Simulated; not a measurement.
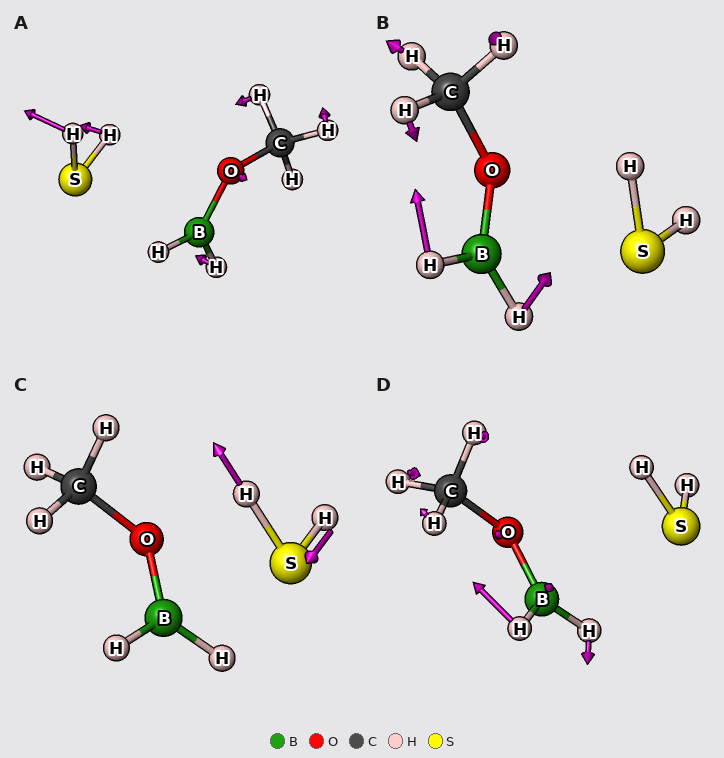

4 normal modes of one molecule or complex, as arrows. Harmonic vibrations computed with RKS PBE0-D4/def2-TZVP at a stationary point of the same level.

Match the panels to the wavenumbers 137 cm⁻¹, 1025 cm⁻¹, 1230 cm⁻¹, 2738 cm⁻¹.

A: 137 cm⁻¹
B: 1230 cm⁻¹, angle bending
C: 2738 cm⁻¹, out-of-phase stretching of 2 S–H bonds
D: 1025 cm⁻¹

The PBE0-D4/def2-TZVP vibrational analysis behind this (11 atoms in its input) took 1.8 min on 4 threads of Arm Neoverse V1. The host was shared, and the program was a development build.
